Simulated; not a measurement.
**Geometry relaxation, with input and output: SiH$_{2}$ (charge +1)**

The run: geometry relaxation of SiH$_{2}$, charge +1, multiplicity 2. Method and program: r2SCAN/def2-SVP, UKS.

Figures and captions count atoms from 1; the log counts them from 0 in places.

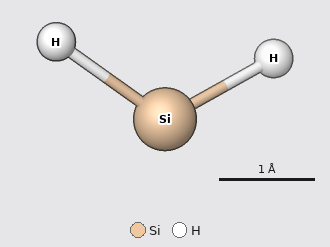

Fig. 1: The structure as given in the input (ball-and-stick view, seen at a tilt). Bond lengths as drawn: H–Si 1.47 Å.

Input file
```yaml
crystal:
  periodic: [false, false, false]
  atoms:
    - symbol: Si
      position_ang: [-0.000000, -0.000000, 0.000000]
    - symbol: H
      position_ang: [-0.118400, -1.467200, -0.009900]
    - symbol: H
      position_ang: [-0.568500, 0.791700, -1.103100]
basis:
  gaussian: {orbitals: def2-SVP}
total_charge: 1
magnetization: {spin_polarized: true, initial_magnetization: 1}
hamiltonian: {xc: r2scan}
relax: {}
```

Launch command:
```bash
dft run in.yaml --threads 1 --pin off --max-ram 3480MiB --events-out events.jsonl --progress --plain --runs-dir runs
```

Output
```
The last accepted step is kept in runs//last_step.txt (removed where the run ends without a failure and the disk answers)
Functional definition: r2SCAN
  name "r2SCAN"
  parameter k0 = 0.174
  parameter k1 = 0.065
  parameter a1 = 4.9479
  exchange = r2scan_x(k0 = k0, k1 = k1, a1 = a1)
  correlation = r2scan_c
312 factors; their error is unknown
mean field evaluation 1: about -7894.9430 eV, gradient 7.6e0 eV
mean field evaluation 2: about -7895.3547 eV, gradient 3.4e0 eV
mean field evaluation 4: about -7895.4659 eV, gradient 9.1e-2 eV
mean field evaluation 8: about -7895.4346 eV, gradient 3.7e-4 eV
mean field -7895.43458983 eV, -290.1518694586 hartree, gradient 1.5e-5 eV, S^2 0.752236; 0 other end points of the search recorded, 0 dependent functions left out
the calculation of the forces begins
reference -7895.43459830 eV, -290.1518697696 hartree; 8, 7 occupied and 20, 21 virtual orbitals, 312 factors
relax step   1: F+E_penalty+E_count = -7895.43458983 eV  Δ(F+E_penalty+E_count) = +0.000e0 eV  max|allowed force component| = 4.134e-1 eV/Å  Δτ_max = 0.0000 Å  (26 SCF iters, accepted)
these checks for a lower state are left out or cut short: starts, cluster_reference, orbital_swaps, neighbouring_geometries, increment
312 factors; their error is unknown
mean field evaluation 16: about -7895.4431 eV, gradient 5.3e-2 eV
mean field -7895.44307482 eV, -290.1521812760 hartree, gradient 7.0e-6 eV, S^2 0.752294; 0 other end points of the search recorded, 0 dependent functions left out
the calculation of the forces begins
reference -7895.44308328 eV, -290.1521815870 hartree; 8, 7 occupied and 20, 21 virtual orbitals, 312 factors
relax step   2: F+E_penalty+E_count = -7895.44307482 eV  Δ(F+E_penalty+E_count) = -8.485e-3 eV  max|allowed force component| = 1.178e-1 eV/Å  Δτ_max = 0.0157 Å  (31 SCF iters, accepted)
these checks for a lower state are left out or cut short: starts, cluster_reference, orbital_swaps, neighbouring_geometries, increment
312 factors; their error is unknown
mean field -7895.44374201 eV, -290.1522057947 hartree, gradient 7.5e-6 eV, S^2 0.752335; 0 other end points of the search recorded, 0 dependent functions left out
the calculation of the forces begins
reference -7895.44375048 eV, -290.1522061060 hartree; 8, 7 occupied and 20, 21 virtual orbitals, 312 factors
relax step   3: F+E_penalty+E_count = -7895.44374201 eV  Δ(F+E_penalty+E_count) = -6.672e-4 eV  max|allowed force component| = 3.164e-2 eV/Å  Δτ_max = 0.0082 Å  (31 SCF iters, accepted)
these checks for a lower state are left out or cut short: starts, cluster_reference, orbital_swaps, neighbouring_geometries, increment
312 factors; their error is unknown
mean field evaluation 32: about -7895.4439 eV, gradient 4.9e-5 eV
mean field -7895.44389255 eV, -290.1522113272 hartree, gradient 1.8e-5 eV, S^2 0.752325; 0 other end points of the search recorded, 0 dependent functions left out
the calculation of the forces begins
reference -7895.44390102 eV, -290.1522116383 hartree; 8, 7 occupied and 20, 21 virtual orbitals, 312 factors
relax step   4: F+E_penalty+E_count = -7895.44389255 eV  Δ(F+E_penalty+E_count) = -1.505e-4 eV  max|allowed force component| = 3.011e-3 eV/Å  Δτ_max = 0.0048 Å  (26 SCF iters, accepted)
```

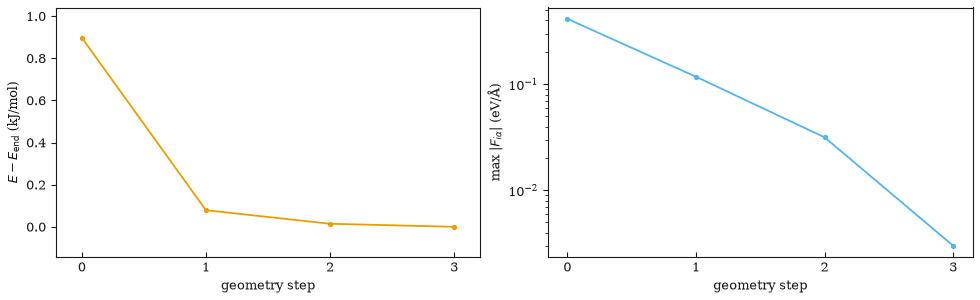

Fig. 2: Progress of the relaxation, step by step (the first geometry is step 0 here and step 1 in the log).

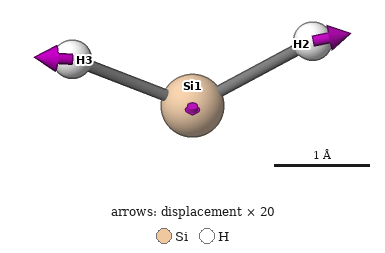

Fig. 3: The starting structure with the displacements as pink arrows, magnified 20 times (ball-and-stick view, seen at a tilt). The two geometries are laid on each other by the best rigid fit. The largest moves after the best rigid fit, 0.021 Å, are those of H2 and H3. Largest moves by element: H 0.021 Å, Si 0.007 Å. Among the contacts that change: Si1–H2 1.472 → 1.495 Å. The energy falls by 0.90 kJ/mol in 3 geometry steps. The largest force component goes from 0.41 to 0.003 eV/Å. (Atoms are counted from 1 in the order of the input.)

```
312 factors; their error is unknown
mean field -7895.44389255 eV, -290.1522113272 hartree, gradient 1.9e-5 eV, S^2 0.752325; 1 other end points of the search recorded, 0 dependent functions left out
the calculation of the forces begins
reference -7895.44390102 eV, -290.1522116383 hartree; 8, 7 occupied and 20, 21 virtual orbitals, 312 factors
Total energy: -7895.44390102 eV, -290.1522116383 hartree
Atom 0 at     0.003144     0.003094     0.005094 Å, force     0.000498     0.000490     0.000806 eV/Å
Atom 1 at    -0.116318    -1.487088    -0.003572 Å, force    -0.000800     0.002521    -0.001742 eV/Å
Atom 2 at    -0.573726     0.808493    -1.114522 Å, force     0.000302    -0.003011     0.000935 eV/Å
Dipole moment:    -0.001485    -0.001460    -0.002406 e Å
```

Trajectory as extended XYZ (Å, eV, eV/Å), 4 frames, from step=1 to step=4
```
3
Properties=species:S:1:pos:R:3:forces:R:3 step=1 energy=-7895.43459
Si    0.0000    0.0000    0.0000    0.1860   0.1831   0.3014
H    -0.1184   -1.4672   -0.0099   -0.0289  -0.4134   0.0050
H    -0.5685    0.7917   -1.1031   -0.1571   0.2304  -0.3065
3
Properties=species:S:1:pos:R:3:forces:R:3 step=2 energy=-7895.44308
Si    0.0015    0.0015    0.0025    0.0595   0.0586   0.0965
H    -0.1164   -1.4818   -0.0044   -0.0121  -0.1178  -0.0054
H    -0.5720    0.8048   -1.1111   -0.0474   0.0592  -0.0911
3
Properties=species:S:1:pos:R:3:forces:R:3 step=3 energy=-7895.44374
Si    0.0054    0.0053    0.0087   -0.0195  -0.0192  -0.0316
H    -0.1181   -1.4849   -0.0070    0.0105   0.0057   0.0177
H    -0.5742    0.8041   -1.1147    0.0090   0.0135   0.0139
3
Properties=species:S:1:pos:R:3:forces:R:3 step=4 energy=-7895.44389
Si    0.0031    0.0031    0.0051    0.0005   0.0005   0.0008
H    -0.1163   -1.4871   -0.0036   -0.0008   0.0025  -0.0017
H    -0.5737    0.8085   -1.1145    0.0003  -0.0030   0.0009
```

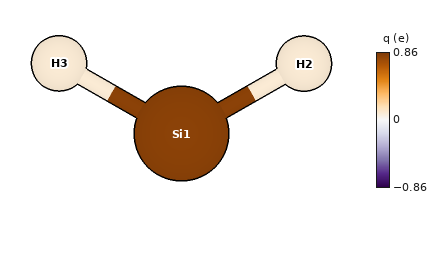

Fig. 4: Mulliken charges, as the colour of each atom (ball-and-stick view, seen on its broad side; atoms are numbered from 1 in the order of the input). By element: Si +0.82 and H +0.09 e.

Results in brief

| quantity | value |
| --- | --- |
| outcome | converged |
| total energy | −290.152212 hartree |
| basis functions | 28 |
| largest force | 0.003 eV/Å |
| ⟨S²⟩ | 0.752 |
| SCF solution under orbital rotations | stable |
| hardware | 1 thread of Arm Neoverse V1, 24 GiB of memory available, shared host |
| wall time | 5.1 s |
| peak memory | 0.1 GiB |
